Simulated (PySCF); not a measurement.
# Run report: C$_{3}$H$_{2}$F$_{6}$O, NMR shielding calculation

- system: C$_{3}$H$_{2}$F$_{6}$O
- method: GIAO PBE0/pcSseg-1 NMR shielding, non-relativistic, IEF-PCM chloroform (PySCF 2.14.0)

The geometry comes from this level: PBE0-D3(BJ)/def2-SVP. Figures and captions count atoms from 1; the log counts them from 0 in places.

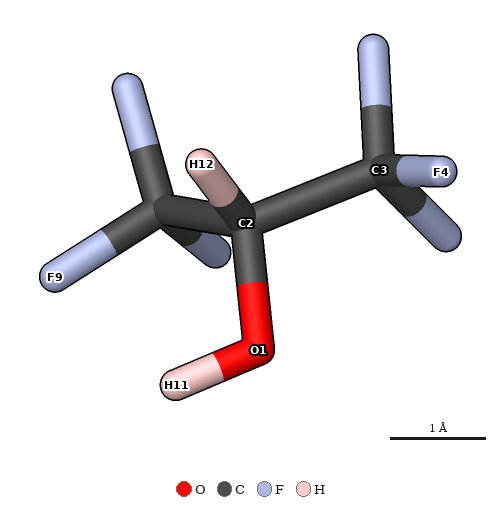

The input geometry (stick view, seen at a tilt; atoms are numbered from 1 in the order of the input). Bond lengths as drawn: C–C 1.53 Å, C–F 1.32 to 1.34 Å, C–H 1.11 Å, C–O 1.38 Å and H–O 0.96 Å.

### Input file
```
{"job": {"xc": "PBE0", "basis": "pcSseg-1", "solvent": "chloroform", "kind": "nmr", "pop": false}, "charge": 0, "multiplicity": 1}
O     -0.028205     0.874431    -1.372505
C     -0.045869     0.439823    -0.059670
C     -0.781914    -0.898630    -0.040271
F     -2.050621    -0.716340    -0.393009
F     -0.242079    -1.776808    -0.872057
F     -0.763786    -1.414300     1.189265
C      1.374078     0.359582     0.509795
F      2.095996    -0.610124    -0.031959
F      1.988932     1.523721     0.244181
F      1.363883     0.196820     1.827523
H      0.414485     1.729976    -1.406496
H     -0.609368     1.106676     0.622032
```

The first line tells a small driver script what to run in PySCF; the rest is the geometry in Å.

Command:
```bash
OMP_NUM_THREADS=1 python <driver script> task.json out
```

### What the program printed
```
coarse grid: 12104 points
cycle   1  E = -788.6031476251  dE =  1.923e+00  |g| = 1.313e+00  |ddm| = 3.046e+00
cycle   2  E = -788.2737270610  dE =  3.294e-01  |g| = 1.995e+00  |ddm| = 1.675e+00
cycle   3  E = -788.8865941098  dE = -6.129e-01  |g| = 7.318e-02  |ddm| = 1.075e+00
cycle   4  E = -788.8872252731  dE = -6.312e-04  |g| = 4.615e-02  |ddm| = 7.309e-02
cycle   5  E = -788.8876224120  dE = -3.971e-04  |g| = 8.824e-03  |ddm| = 3.123e-02
cycle   6  E = -788.8876322185  dE = -9.807e-06  |g| = 3.074e-03  |ddm| = 5.561e-03
final grid: 125200 points
cycle   7  E = -788.9929579560  dE = -5.896e-05  |g| = 9.911e-03  |ddm| = 2.391e-02
cycle   8  E = -788.9929405741  dE =  1.738e-05  |g| = 1.455e-02  |ddm| = 1.370e-02
cycle   9  E = -788.9929742407  dE = -3.367e-05  |g| = 3.793e-04  |ddm| = 7.973e-03
cycle  10  E = -788.9929742618  dE = -2.112e-08  |g| = 1.736e-04  |ddm| = 4.017e-04
cycle  11  E = -788.9929742667  dE = -4.954e-09  |g| = 5.075e-05  |ddm| = 1.280e-04
cycle  12  E = -788.9929742671  dE = -3.199e-10  |g| = 1.389e-05  |ddm| = 3.006e-05
```

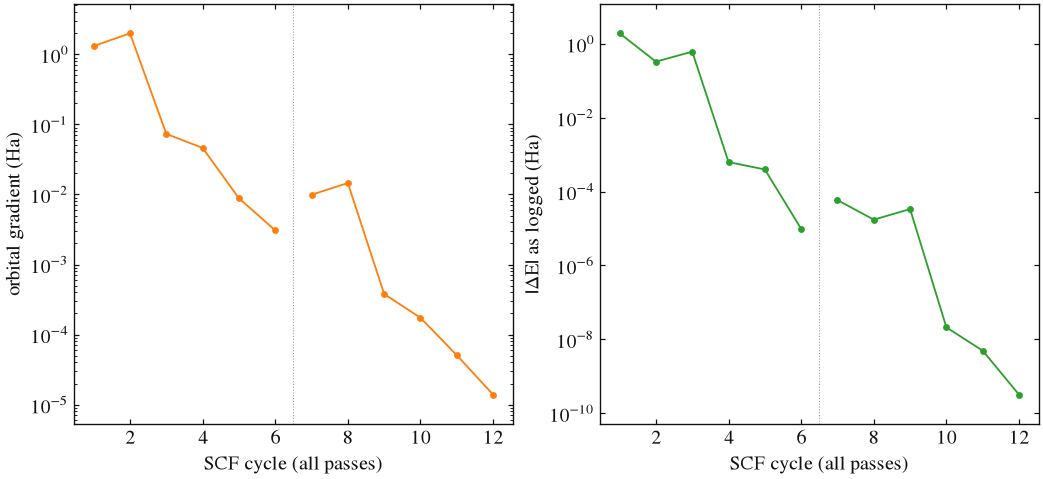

Convergence of the self-consistent field: orbital gradient and size of the energy change against the SCF cycle. The dotted line marks the change from a coarse to the final integration grid. The first 6 cycles use a coarse grid, the final grid takes over at cycle 7, and the field converges after 12 cycles in all.

```
converged SCF energy = -788.9929742671

GIAO shielding tensors (ppm)
atom      isotropic    diamagn.    paramagn.     s11        s22        s33       span
  0 O      314.708     387.570     -72.862    276.792    306.692    360.639     83.847
  1 C      111.697     246.285    -134.588    100.062    108.928    126.102     26.040
  2 C       57.488     240.040    -182.552     52.094     57.717     62.652     10.559
  3 F      259.459     471.358    -211.899    180.267    254.123    343.986    163.719
  4 F      273.471     472.441    -198.971    197.014    283.179    340.219    143.205
  5 F      264.022     473.168    -209.146    186.436    267.871    337.759    151.324
  6 C       56.644     242.954    -186.310     52.394     56.655     60.883      8.489
  7 F      275.781     472.893    -197.112    201.551    284.208    341.585    140.035
  8 F      264.999     471.956    -206.958    179.723    263.984    351.289    171.565
  9 F      262.910     472.650    -209.740    185.251    270.258    333.222    147.970
 10 H       29.122      30.271      -1.149     18.770     26.260     42.335     23.566
 11 H       26.952      29.064      -2.112     24.933     25.944     29.981      5.048
```

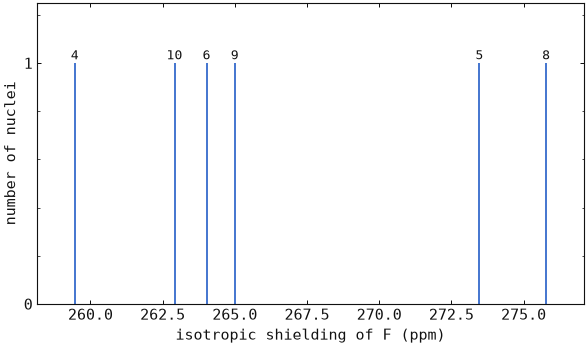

Isotropic shieldings of the fluorine nuclei in this fixed geometry, labelled by atom number; shielding grows to the right, so chemical shift grows to the left. The least shielded is F4 (259.5 ppm), the most shielded F8 (275.8 ppm).

### Results in brief

- outcome: converged
- total energy: −788.992974 hartree
- HOMO: −9.17 eV
- LUMO: 1.25 eV
- dipole moment: 2.86 D
- isotropic shielding, O: 314.7 ppm
- isotropic shielding, C: 56.6 to 111.7 ppm
- isotropic shielding, F: 259.5 to 275.8 ppm
- isotropic shielding, H: 27.0 to 29.1 ppm
- hardware: 1 CPU thread, shared host
- wall time: 17 s
- peak memory: 1.1 GiB

Hardware: one thread of Intel Xeon 6975P-C. The machine was shared with other jobs.
